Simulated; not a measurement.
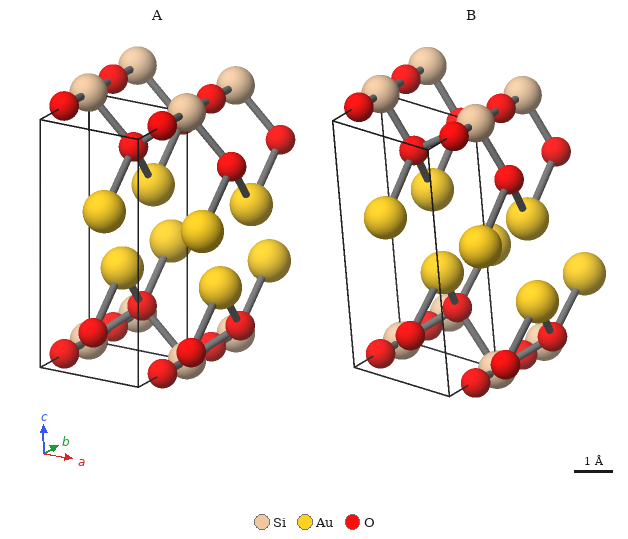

Two geometries of solid SiAu₂O₃ (built on the NaPr2Se3-71 type type), drawn at one scale. One is the start of a relaxation, the other its converged end. A ball-and-stick model of the cell of the calculation, reduced to other axes, repeated 2 × 2 × 1 with one cell outlined, seen slightly off an axis. Lengths and directions refer to the drawn axes.

Level of theory: DFT, PBEsol, plane waves, PAW. Set-up: plane-wave cutoff 420 eV; k-point mesh 8 × 8 × 8; occupations fermi dirac; smearing width 0.05 eV; no spin polarisation; cell and atoms relaxed; force threshold 0.01 eV/Å; at most 120 steps.

**Which geometry has the lower energy?**

Structure A is the relaxed one. Case: shaken. The energy falls by 222 meV per atom in 13 accepted moves (17 points after the start). Largest force component: 4.4 eV/Å at the start, 0.0061 eV/Å at the end. The pressure goes from 13.69 to 0.00 GPa. At 4 points the geometry stayed and the basis and grid were re-selected for the new cell (energy shift of 6.5 meV per atom at most each time). The largest moves relative to the cell, 0.56 Å, are those of Au atoms. By element the largest moves are Au 0.56 Å, O 0.43 Å, Si 0.07 Å. Cell: a 2.800 → 2.833 Å (+1.2 %), b 3.299 → 3.332 Å (+1.0 %), c 7.242 → 7.401 Å (+2.2 %), α 102.1° → 103.0°, β 100.1° → 90.1°, γ 91.6° → 90.0°. Volume +6.0 %. Near-neighbour distances that change, for instance: Au–Au 2.630 → 3.806 Å, O–Si 2.062 → 1.873 Å, Au–Au 2.717 → 2.545 Å, O–Si 1.742 → 1.873 Å. Among the angles between lasting bonds that change: Si–O–Au 125.0° → 115.2°, O–Si–O 91.3° → 81.7°, Si–O–Au 106.6° → 115.0°. Within 0.06 Å the space group is P1 at the start and Cmmm at the end; at a tighter tolerance small leftover displacements or strains of the cell lower it.

The PBEsol relaxation behind this (6 atoms in its input) needed 4.5 min on 2 threads of Intel Xeon 6975P-C (Granite Rapids), with a peak memory of 0.79 GiB. Launch command: `dft run input.yaml --threads 2 --pin off --max-ram 2211MiB --backend cpu --events-out ev --progress --plain --runs-dir out`. The host was shared, and the program was a development build.
